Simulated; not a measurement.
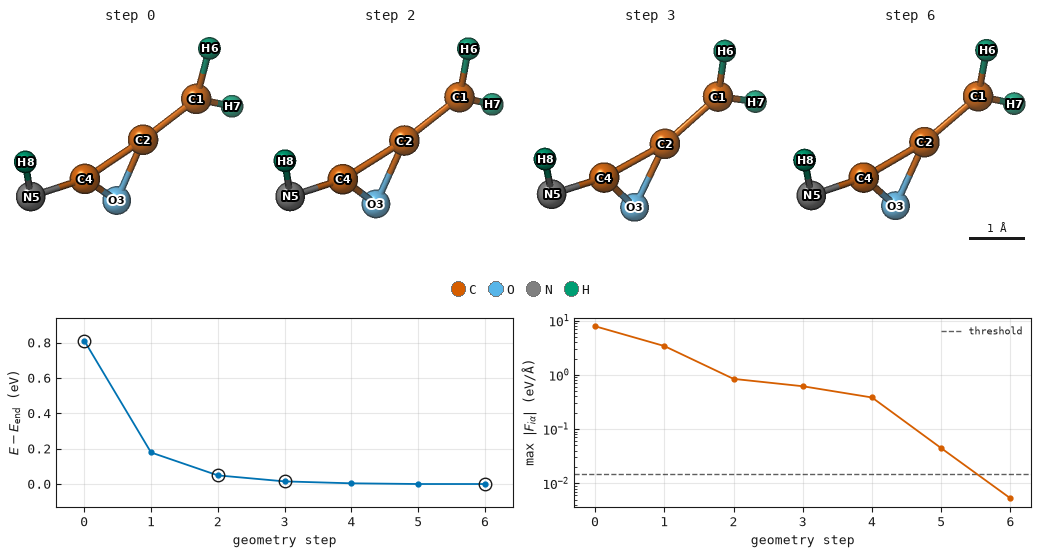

Frames of a relaxation of C3H3NO, marked on the history of the run. A ball-and-stick model, seen from a free direction.

The run was meant to prepare an end point of a later path (torsion) calculation, from a guessed geometry; whether the relaxed structure still is that end point isn't judged here.

These are results of RKS B3LYP-D4/def2-SVP, not measurements. Set-up: no spin polarisation; force threshold 0.015 eV/Å; at most 40 steps.

What happens along the run?

O3 moves most after the best rigid fit: 0.12 Å. Largest moves by element: O 0.12 Å, C 0.10 Å, H 0.07 Å, N 0.03 Å. Some distances before and after: O3–C4 1.242 → 1.385 Å, C1–H6 1.157 → 1.091 Å, C2–O3 1.357 → 1.412 Å, C2–C4 1.361 → 1.412 Å. Bond angles that change, for instance: C1–C2–C4 174.7° → 163.3°, C2–C4–N5 157.6° → 164.7°, C1–C2–O3 130.9° → 138.0°. The energy falls by 0.812 eV in 6 geometry steps. The largest force component goes from 7.9 to 0.0053 eV/Å. From step 0 to 2: O3 moves most (0.09 Å), energy −0.763 eV. From step 2 to 3: C2 moves most (0.12 Å), energy −0.034 eV. From step 3 to 6: C and H atoms move most (0.05 Å), energy −0.015 eV.

```
step  E − E(0), eV  largest force component, eV/Å
   0        0.0000                         7.9085
   1       -0.6331                         3.4113
   2       -0.7627                         0.8446
   3       -0.7967                         0.6177
   4       -0.8076                         0.3830
   5       -0.8115                         0.0445
   6       -0.8116                         0.0053
```

Time and hardware: the B3LYP-D4/def2-SVP relaxation behind this (8 atoms in its input) took 20 s of wall time on one thread (processor not recorded). Launch command: `dft run input.yaml --threads 1 --pin off --max-ram 2048MiB --backend cpu --events-out ev --progress --plain --runs-dir out`. The program was a development build.
